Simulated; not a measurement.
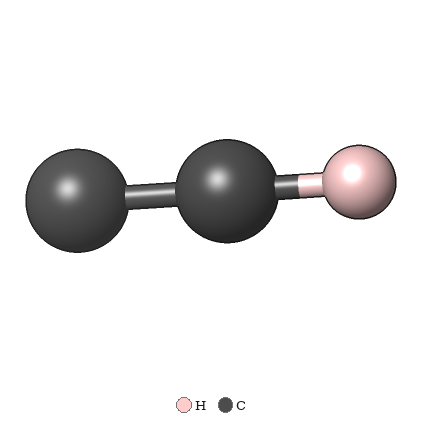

Figure made from data computed with an electronic-structure code.

Rendered structure (ball-and-stick style). Every bond is drawn as one stick, whatever its order.

State: neutral, doublet. Geometry: a fixed input geometry, not necessarily a minimum.

> What is the molecular formula?

C₂H, 3 atoms: 2 carbon and 1 hydrogen.

> How many bonds of each kind are drawn?

1 C–H, 1 C–C. Sticks follow a distance rule.
